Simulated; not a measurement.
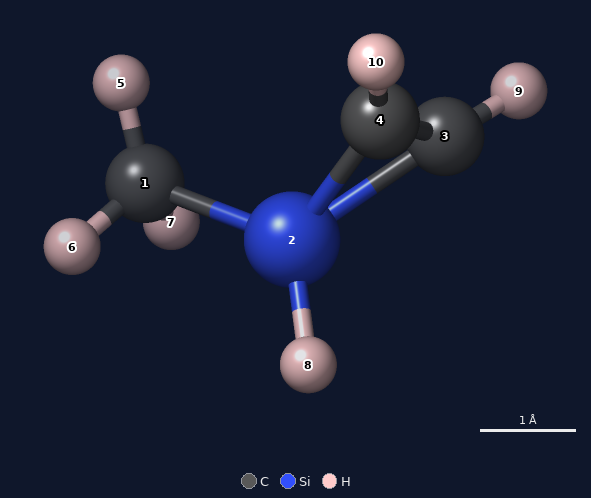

*The starting structure (ball-and-stick view, seen at a tilt; atoms are numbered from 1 in the order of the input).*

Bond lengths as drawn: C–C 1.33 Å, C–H 1.04 to 1.12 Å, C–Si 1.90 to 1.95 Å and H–Si 1.40 Å.

**C3H6Si: molecular dynamics (part 1 of 6)**

C3H6Si, SMILES C[SiH]1C=C1, computed with RKS B3LYP-D4/6-31G.

It belongs to a series of runs on one base structure; here: dynamics from the last frame of an earlier run. Figures and captions count atoms from 1; the log counts them from 0 in places.

### The input
```yaml
crystal:
  periodic: [false, false, false]
  atoms:
    - { symbol: C, position_ang: [-1.302043, 0.321777, -1.003767] }
    - { symbol: Si, position_ang: [-0.296621, -0.264396, 0.562223] }
    - { symbol: C, position_ang: [1.56133, -0.771693, 0.320963] }
    - { symbol: C, position_ang: [1.442182, 0.443107, 0.858647] }
    - { symbol: H, position_ang: [-0.799415, 1.013921, -1.672597] }
    - { symbol: H, position_ang: [-2.191867, 0.728749, -0.522853] }
    - { symbol: H, position_ang: [-1.590001, -0.663784, -1.407922] }
    - { symbol: H, position_ang: [-0.898383, -0.705712, 1.751434] }
    - { symbol: H, position_ang: [2.320347, -1.336941, -0.113768] }
    - { symbol: H, position_ang: [2.021345, 1.347882, 1.160779] }
basis:
  gaussian: { orbitals: "6-31G" }
hamiltonian:
  xc: b3lyp
  dispersion: d4
md:
  timestep: 0.5
  n_steps: 266
  ensemble: nve
  temperature: 400.0
  initial_velocities: maxwell_boltzmann
  seed: 670511
scf:
  lower_state_search: "off"
```

Launch command:
```bash
dft run input.yaml --threads 1 --pin off --max-ram 2048MiB --backend cpu --events-out ev --progress --plain --runs-dir out
```

### Log
```
Engine: dft, x86_64-unknown-linux-gnu
Functional definition: B3LYP
  parameter a0 = 0.2
  parameter ax = 0.72
  parameter ac = 0.81
  exchange = (1 - a0 - ax)*slater_x + ax*b88_x + a0*exact_x
  correlation = (1 - ac)*vwn_rpa_c + ac*lyp_c
these checks for a lower state are left out or cut short: stability, starts, cluster_reference, orbital_swaps, neighbouring_geometries, increment
759 factors; integrals over basis functions are off by at most 2.0e-4 eV
mean field evaluation 1: about -11074.5612 eV, gradient 5.4e1 eV
mean field evaluation 2: about -11068.2186 eV, gradient 6.8e1 eV
mean field evaluation 4: about -11082.3141 eV, gradient 4.1e0 eV
mean field evaluation 8: about -11082.3535 eV, gradient 7.0e-2 eV
mean field -11082.35356239 eV, -407.2689815289 hartree, gradient 3.2e-6 eV, S^2 0.000000; 0 other end points of the search recorded, 0 dependent functions left out
the calculation of the forces begins
reference -11082.35377698 eV, -407.2689894147 hartree; 19, 19 occupied and 33, 33 virtual orbitals, 759 factors
md step     0: t =     0.00 fs  T =   400.0 K  F+E_penalty+E_count = -11082.65293144 eV  E_kin = 0.413632 eV  conserved = -11082.23929944 eV  (13 SCF iters)
these checks for a lower state are left out or cut short: stability, starts, cluster_reference, orbital_swaps, neighbouring_geometries, increment
759 factors; integrals over basis functions are off by at most 2.0e-4 eV
mean field evaluation 16: about -11082.3511 eV, gradient 8.0e-1 eV
mean field -11082.34540181 eV, -407.2686816330 hartree, gradient 2.3e-6 eV, S^2 0.000000; 0 other end points of the search recorded, 0 dependent functions left out
the calculation of the forces begins
reference -11082.34561613 eV, -407.2686895092 hartree; 19, 19 occupied and 33, 33 virtual orbitals, 759 factors
md step     1: t =     0.50 fs  T =   392.6 K  F+E_penalty+E_count = -11082.64498141 eV  E_kin = 0.405930 eV  conserved = -11082.23905166 eV  (20 SCF iters, 3 dispersion substeps)
[... from here on the SCF iterations and repeated set-up lines of each step are left out, up to the last step ...]
md step     2: t =     1.00 fs  T =   396.7 K  F+E_penalty+E_count = -11082.64933891 eV  E_kin = 0.410182 eV  conserved = -11082.23915659 eV  (20 SCF iters, 3 dispersion substeps)
md step     3: t =     1.50 fs  T =   410.8 K  F+E_penalty+E_count = -11082.66432850 eV  E_kin = 0.424761 eV  conserved = -11082.23956725 eV  (20 SCF iters, 3 dispersion substeps)
md step     4: t =     2.00 fs  T =   429.0 K  F+E_penalty+E_count = -11082.68362638 eV  E_kin = 0.443574 eV  conserved = -11082.24005284 eV  (20 SCF iters, 3 dispersion substeps)
md step     5: t =     2.50 fs  T =   444.2 K  F+E_penalty+E_count = -11082.69965223 eV  E_kin = 0.459287 eV  conserved = -11082.24036504 eV  (20 SCF iters, 3 dispersion substeps)
md step     6: t =     3.00 fs  T =   451.5 K  F+E_penalty+E_count = -11082.70728541 eV  E_kin = 0.466894 eV  conserved = -11082.24039126 eV  (20 SCF iters, 3 dispersion substeps)
md step     7: t =     3.50 fs  T =   450.1 K  F+E_penalty+E_count = -11082.70563746 eV  E_kin = 0.465446 eV  conserved = -11082.24019119 eV  (20 SCF iters, 3 dispersion substeps)
md step     8: t =     4.00 fs  T =   442.3 K  F+E_penalty+E_count = -11082.69727650 eV  E_kin = 0.457355 eV  conserved = -11082.23992195 eV  (19 SCF iters, 3 dispersion substeps)
md step     9: t =     4.50 fs  T =   431.5 K  F+E_penalty+E_count = -11082.68594863 eV  E_kin = 0.446223 eV  conserved = -11082.23972585 eV  (19 SCF iters, 3 dispersion substeps)
md step    10: t =     5.00 fs  T =   420.5 K  F+E_penalty+E_count = -11082.67445728 eV  E_kin = 0.434805 eV  conserved = -11082.23965206 eV  (20 SCF iters, 3 dispersion substeps)
md step    11: t =     5.50 fs  T =   410.2 K  F+E_penalty+E_count = -11082.66387892 eV  E_kin = 0.424227 eV  conserved = -11082.23965151 eV  (20 SCF iters, 3 dispersion substeps)
md step    12: t =     6.00 fs  T =   400.9 K  F+E_penalty+E_count = -11082.65423196 eV  E_kin = 0.414600 eV  conserved = -11082.23963189 eV  (20 SCF iters, 3 dispersion substeps)
md step    13: t =     6.50 fs  T =   392.9 K  F+E_penalty+E_count = -11082.64582031 eV  E_kin = 0.406295 eV  conserved = -11082.23952574 eV  (20 SCF iters, 3 dispersion substeps)
md step    14: t =     7.00 fs  T =   387.7 K  F+E_penalty+E_count = -11082.64022193 eV  E_kin = 0.400883 eV  conserved = -11082.23933844 eV  (19 SCF iters, 3 dispersion substeps)
md step    15: t =     7.50 fs  T =   387.9 K  F+E_penalty+E_count = -11082.64022552 eV  E_kin = 0.401079 eV  conserved = -11082.23914658 eV  (19 SCF iters, 3 dispersion substeps)
md step    16: t =     8.00 fs  T =   396.2 K  F+E_penalty+E_count = -11082.64870614 eV  E_kin = 0.409652 eV  conserved = -11082.23905388 eV  (20 SCF iters, 3 dispersion substeps)
md step    17: t =     8.50 fs  T =   413.9 K  F+E_penalty+E_count = -11082.66711069 eV  E_kin = 0.427991 eV  conserved = -11082.23911949 eV  (20 SCF iters, 3 dispersion substeps)
md step    18: t =     9.00 fs  T =   440.3 K  F+E_penalty+E_count = -11082.69460056 eV  E_kin = 0.455293 eV  conserved = -11082.23930805 eV  (20 SCF iters, 3 dispersion substeps)
md step    19: t =     9.50 fs  T =   472.9 K  F+E_penalty+E_count = -11082.72854753 eV  E_kin = 0.489033 eV  conserved = -11082.23951411 eV  (19 SCF iters, 3 dispersion substeps)
md step    20: t =    10.00 fs  T =   509.0 K  F+E_penalty+E_count = -11082.76600910 eV  E_kin = 0.526351 eV  conserved = -11082.23965836 eV  (20 SCF iters, 3 dispersion substeps)
md step    21: t =    10.50 fs  T =   546.4 K  F+E_penalty+E_count = -11082.80481355 eV  E_kin = 0.565042 eV  conserved = -11082.23977131 eV  (20 SCF iters, 3 dispersion substeps)
md step    22: t =    11.00 fs  T =   583.2 K  F+E_penalty+E_count = -11082.84308920 eV  E_kin = 0.603117 eV  conserved = -11082.23997196 eV  (20 SCF iters, 3 dispersion substeps)
md step    23: t =    11.50 fs  T =   616.3 K  F+E_penalty+E_count = -11082.87761989 eV  E_kin = 0.637290 eV  conserved = -11082.24033016 eV  (20 SCF iters, 3 dispersion substeps)
md step    24: t =    12.00 fs  T =   640.4 K  F+E_penalty+E_count = -11082.90293658 eV  E_kin = 0.662178 eV  conserved = -11082.24075841 eV  (20 SCF iters, 3 dispersion substeps)
md step    25: t =    12.50 fs  T =   649.5 K  F+E_penalty+E_count = -11082.91267520 eV  E_kin = 0.671628 eV  conserved = -11082.24104671 eV  (20 SCF iters, 3 dispersion substeps)
md step    26: t =    13.00 fs  T =   639.8 K  F+E_penalty+E_count = -11082.90266994 eV  E_kin = 0.661655 eV  conserved = -11082.24101508 eV  (20 SCF iters, 3 dispersion substeps)
md step    27: t =    13.50 fs  T =   612.1 K  F+E_penalty+E_count = -11082.87359976 eV  E_kin = 0.632960 eV  conserved = -11082.24063957 eV  (20 SCF iters, 3 dispersion substeps)
md step    28: t =    14.00 fs  T =   571.8 K  F+E_penalty+E_count = -11082.83133965 eV  E_kin = 0.591277 eV  conserved = -11082.24006252 eV  (20 SCF iters, 3 dispersion substeps)
md step    29: t =    14.50 fs  T =   527.4 K  F+E_penalty+E_count = -11082.78483186 eV  E_kin = 0.545329 eV  conserved = -11082.23950242 eV  (19 SCF iters, 3 dispersion substeps)
md step    30: t =    15.00 fs  T =   487.0 K  F+E_penalty+E_count = -11082.74277312 eV  E_kin = 0.503630 eV  conserved = -11082.23914284 eV  (19 SCF iters, 3 dispersion substeps)
md step    31: t =    15.50 fs  T =   456.2 K  F+E_penalty+E_count = -11082.71081039 eV  E_kin = 0.471753 eV  conserved = -11082.23905749 eV  (19 SCF iters, 3 dispersion substeps)
md step    32: t =    16.00 fs  T =   436.3 K  F+E_penalty+E_count = -11082.69036885 eV  E_kin = 0.451163 eV  conserved = -11082.23920598 eV  (19 SCF iters, 3 dispersion substeps)
md step    33: t =    16.50 fs  T =   425.3 K  F+E_penalty+E_count = -11082.67922168 eV  E_kin = 0.439743 eV  conserved = -11082.23947846 eV  (20 SCF iters, 3 dispersion substeps)
md step    34: t =    17.00 fs  T =   419.1 K  F+E_penalty+E_count = -11082.67314571 eV  E_kin = 0.433390 eV  conserved = -11082.23975547 eV  (20 SCF iters, 3 dispersion substeps)
md step    35: t =    17.50 fs  T =   413.7 K  F+E_penalty+E_count = -11082.66775311 eV  E_kin = 0.427797 eV  conserved = -11082.23995615 eV  (19 SCF iters, 3 dispersion substeps)
md step    36: t =    18.00 fs  T =   405.9 K  F+E_penalty+E_count = -11082.65976317 eV  E_kin = 0.419705 eV  conserved = -11082.24005834 eV  (19 SCF iters, 3 dispersion substeps)
md step    37: t =    18.50 fs  T =   393.9 K  F+E_penalty+E_count = -11082.64740585 eV  E_kin = 0.407323 eV  conserved = -11082.24008276 eV  (19 SCF iters, 3 dispersion substeps)
md step    38: t =    19.00 fs  T =   377.3 K  F+E_penalty+E_count = -11082.63019326 eV  E_kin = 0.390144 eV  conserved = -11082.24004921 eV  (20 SCF iters, 3 dispersion substeps)
md step    39: t =    19.50 fs  T =   356.6 K  F+E_penalty+E_count = -11082.60868846 eV  E_kin = 0.368748 eV  conserved = -11082.23994003 eV  (20 SCF iters, 3 dispersion substeps)
md step    40: t =    20.00 fs  T =   333.6 K  F+E_penalty+E_count = -11082.58473612 eV  E_kin = 0.345011 eV  conserved = -11082.23972465 eV  (20 SCF iters, 3 dispersion substeps)
md step    41: t =    20.50 fs  T =   311.7 K  F+E_penalty+E_count = -11082.56179128 eV  E_kin = 0.322358 eV  conserved = -11082.23943308 eV  (19 SCF iters, 3 dispersion substeps)
md step    42: t =    21.00 fs  T =   295.1 K  F+E_penalty+E_count = -11082.54432840 eV  E_kin = 0.305134 eV  conserved = -11082.23919461 eV  (20 SCF iters, 3 dispersion substeps)
md step    43: t =    21.50 fs  T =   286.9 K  F+E_penalty+E_count = -11082.53586975 eV  E_kin = 0.296708 eV  conserved = -11082.23916143 eV  (20 SCF iters, 3 dispersion substeps)
md step    44: t =    22.00 fs  T =   287.6 K  F+E_penalty+E_count = -11082.53678658 eV  E_kin = 0.297420 eV  conserved = -11082.23936614 eV  (20 SCF iters, 3 dispersion substeps)
md step    45: t =    22.50 fs  T =   294.2 K  F+E_penalty+E_count = -11082.54387379 eV  E_kin = 0.304203 eV  conserved = -11082.23967035 eV  (20 SCF iters, 3 dispersion substeps)
md step    46: t =    23.00 fs  T =   302.2 K  F+E_penalty+E_count = -11082.55241568 eV  E_kin = 0.312550 eV  conserved = -11082.23986559 eV  (19 SCF iters, 3 dispersion substeps)
md step    47: t =    23.50 fs  T =   308.9 K  F+E_penalty+E_count = -11082.55928285 eV  E_kin = 0.319454 eV  conserved = -11082.23982857 eV  (20 SCF iters, 3 dispersion substeps)
md step    48: t =    24.00 fs  T =   314.5 K  F+E_penalty+E_count = -11082.56481228 eV  E_kin = 0.325219 eV  conserved = -11082.23959344 eV  (20 SCF iters, 3 dispersion substeps)
md step    49: t =    24.50 fs  T =   322.1 K  F+E_penalty+E_count = -11082.57237303 eV  E_kin = 0.333067 eV  conserved = -11082.23930597 eV  (20 SCF iters, 3 dispersion substeps)
md step    50: t =    25.00 fs  T =   335.7 K  F+E_penalty+E_count = -11082.58622202 eV  E_kin = 0.347100 eV  conserved = -11082.23912229 eV  (20 SCF iters, 3 dispersion substeps)
md step    51: t =    25.50 fs  T =   357.8 K  F+E_penalty+E_count = -11082.60913979 eV  E_kin = 0.370014 eV  conserved = -11082.23912605 eV  (20 SCF iters, 3 dispersion substeps)
md step    52: t =    26.00 fs  T =   388.6 K  F+E_penalty+E_count = -11082.64111000 eV  E_kin = 0.401805 eV  conserved = -11082.23930532 eV  (20 SCF iters, 3 dispersion substeps)
md step    53: t =    26.50 fs  T =   425.3 K  F+E_penalty+E_count = -11082.67942414 eV  E_kin = 0.439838 eV  conserved = -11082.23958583 eV  (19 SCF iters, 3 dispersion substeps)
md step    54: t =    27.00 fs  T =   464.1 K  F+E_penalty+E_count = -11082.71976632 eV  E_kin = 0.479884 eV  conserved = -11082.23988262 eV  (20 SCF iters, 3 dispersion substeps)
md step    55: t =    27.50 fs  T =   500.3 K  F+E_penalty+E_count = -11082.75753164 eV  E_kin = 0.517401 eV  conserved = -11082.24013053 eV  (20 SCF iters, 3 dispersion substeps)
md step    56: t =    28.00 fs  T =   530.5 K  F+E_penalty+E_count = -11082.78885320 eV  E_kin = 0.548556 eV  conserved = -11082.24029750 eV  (20 SCF iters, 3 dispersion substeps)
md step    57: t =    28.50 fs  T =   552.0 K  F+E_penalty+E_count = -11082.81114261 eV  E_kin = 0.570766 eV  conserved = -11082.24037664 eV  (20 SCF iters, 3 dispersion substeps)
md step    58: t =    29.00 fs  T =   563.7 K  F+E_penalty+E_count = -11082.82323176 eV  E_kin = 0.582860 eV  conserved = -11082.24037184 eV  (20 SCF iters, 3 dispersion substeps)
md step    59: t =    29.50 fs  T =   565.8 K  F+E_penalty+E_count = -11082.82533504 eV  E_kin = 0.585054 eV  conserved = -11082.24028134 eV  (20 SCF iters, 3 dispersion substeps)
md step    60: t =    30.00 fs  T =   559.9 K  F+E_penalty+E_count = -11082.81906209 eV  E_kin = 0.578966 eV  conserved = -11082.24009649 eV  (20 SCF iters, 3 dispersion substeps)
md step    61: t =    30.50 fs  T =   548.9 K  F+E_penalty+E_count = -11082.80747238 eV  E_kin = 0.567639 eV  conserved = -11082.23983305 eV  (19 SCF iters, 3 dispersion substeps)
md step    62: t =    31.00 fs  T =   536.8 K  F+E_penalty+E_count = -11082.79471919 eV  E_kin = 0.555145 eV  conserved = -11082.23957436 eV  (19 SCF iters, 3 dispersion substeps)
md step    63: t =    31.50 fs  T =   527.3 K  F+E_penalty+E_count = -11082.78470394 eV  E_kin = 0.545238 eV  conserved = -11082.23946569 eV  (19 SCF iters, 3 dispersion substeps)
md step    64: t =    32.00 fs  T =   521.5 K  F+E_penalty+E_count = -11082.77891862 eV  E_kin = 0.539302 eV  conserved = -11082.23961687 eV  (19 SCF iters, 3 dispersion substeps)
md step    65: t =    32.50 fs  T =   517.3 K  F+E_penalty+E_count = -11082.77490237 eV  E_kin = 0.534916 eV  conserved = -11082.23998641 eV  (19 SCF iters, 3 dispersion substeps)
md step    66: t =    33.00 fs  T =   509.2 K  F+E_penalty+E_count = -11082.76692800 eV  E_kin = 0.526550 eV  conserved = -11082.24037752 eV  (19 SCF iters, 3 dispersion substeps)
md step    67: t =    33.50 fs  T =   491.6 K  F+E_penalty+E_count = -11082.74893956 eV  E_kin = 0.508372 eV  conserved = -11082.24056741 eV  (19 SCF iters, 3 dispersion substeps)
md step    68: t =    34.00 fs  T =   461.7 K  F+E_penalty+E_count = -11082.71787899 eV  E_kin = 0.477428 eV  conserved = -11082.24045132 eV  (19 SCF iters, 3 dispersion substeps)
md step    69: t =    34.50 fs  T =   420.9 K  F+E_penalty+E_count = -11082.67530718 eV  E_kin = 0.435222 eV  conserved = -11082.24008528 eV  (20 SCF iters, 3 dispersion substeps)
md step    70: t =    35.00 fs  T =   374.3 K  F+E_penalty+E_count = -11082.62663757 eV  E_kin = 0.387014 eV  conserved = -11082.23962387 eV  (20 SCF iters, 3 dispersion substeps)
md step    71: t =    35.50 fs  T =   328.4 K  F+E_penalty+E_count = -11082.57884147 eV  E_kin = 0.339618 eV  conserved = -11082.23922341 eV  (19 SCF iters, 3 dispersion substeps)
md step    72: t =    36.00 fs  T =   289.2 K  F+E_penalty+E_count = -11082.53805741 eV  E_kin = 0.299082 eV  conserved = -11082.23897571 eV  (19 SCF iters, 3 dispersion substeps)
md step    73: t =    36.50 fs  T =   260.4 K  F+E_penalty+E_count = -11082.50813041 eV  E_kin = 0.269234 eV  conserved = -11082.23889675 eV  (19 SCF iters, 3 dispersion substeps)
md step    74: t =    37.00 fs  T =   243.1 K  F+E_penalty+E_count = -11082.49029562 eV  E_kin = 0.251341 eV  conserved = -11082.23895499 eV  (20 SCF iters, 3 dispersion substeps)
md step    75: t =    37.50 fs  T =   236.5 K  F+E_penalty+E_count = -11082.48362631 eV  E_kin = 0.244522 eV  conserved = -11082.23910436 eV  (20 SCF iters, 3 dispersion substeps)
md step    76: t =    38.00 fs  T =   238.4 K  F+E_penalty+E_count = -11082.48577288 eV  E_kin = 0.246477 eV  conserved = -11082.23929574 eV  (20 SCF iters, 3 dispersion substeps)
md step    77: t =    38.50 fs  T =   245.9 K  F+E_penalty+E_count = -11082.49377531 eV  E_kin = 0.254300 eV  conserved = -11082.23947562 eV  (20 SCF iters, 3 dispersion substeps)
md step    78: t =    39.00 fs  T =   256.6 K  F+E_penalty+E_count = -11082.50494035 eV  E_kin = 0.265354 eV  conserved = -11082.23958631 eV  (20 SCF iters, 3 dispersion substeps)
md step    79: t =    39.50 fs  T =   269.0 K  F+E_penalty+E_count = -11082.51775228 eV  E_kin = 0.278174 eV  conserved = -11082.23957823 eV  (20 SCF iters, 3 dispersion substeps)
md step    80: t =    40.00 fs  T =   283.5 K  F+E_penalty+E_count = -11082.53259021 eV  E_kin = 0.293151 eV  conserved = -11082.23943925 eV  (19 SCF iters, 3 dispersion substeps)
md step    81: t =    40.50 fs  T =   302.3 K  F+E_penalty+E_count = -11082.55183347 eV  E_kin = 0.312613 eV  conserved = -11082.23922046 eV  (19 SCF iters, 3 dispersion substeps)
md step    82: t =    41.00 fs  T =   328.7 K  F+E_penalty+E_count = -11082.57897018 eV  E_kin = 0.339925 eV  conserved = -11082.23904555 eV  (19 SCF iters, 3 dispersion substeps)
md step    83: t =    41.50 fs  T =   365.1 K  F+E_penalty+E_count = -11082.61663533 eV  E_kin = 0.377561 eV  conserved = -11082.23907457 eV  (19 SCF iters, 3 dispersion substeps)
md step    84: t =    42.00 fs  T =   410.8 K  F+E_penalty+E_count = -11082.66419823 eV  E_kin = 0.424790 eV  conserved = -11082.23940802 eV  (19 SCF iters, 3 dispersion substeps)
md step    85: t =    42.50 fs  T =   460.6 K  F+E_penalty+E_count = -11082.71632908 eV  E_kin = 0.476341 eV  conserved = -11082.23998775 eV  (19 SCF iters, 3 dispersion substeps)
md step    86: t =    43.00 fs  T =   506.1 K  F+E_penalty+E_count = -11082.76396697 eV  E_kin = 0.523375 eV  conserved = -11082.24059204 eV  (19 SCF iters, 3 dispersion substeps)
md step    87: t =    43.50 fs  T =   538.4 K  F+E_penalty+E_count = -11082.79768481 eV  E_kin = 0.556723 eV  conserved = -11082.24096231 eV  (19 SCF iters, 3 dispersion substeps)
md step    88: t =    44.00 fs  T =   551.8 K  F+E_penalty+E_count = -11082.81160960 eV  E_kin = 0.570656 eV  conserved = -11082.24095314 eV  (19 SCF iters, 3 dispersion substeps)
```

The B3LYP-D4/6-31G dynamics run behind this (10 atoms in its input) took 4.3 min on one thread of AMD EPYC 9R45 (Zen 5). The host was shared with other jobs. The program was a development build.
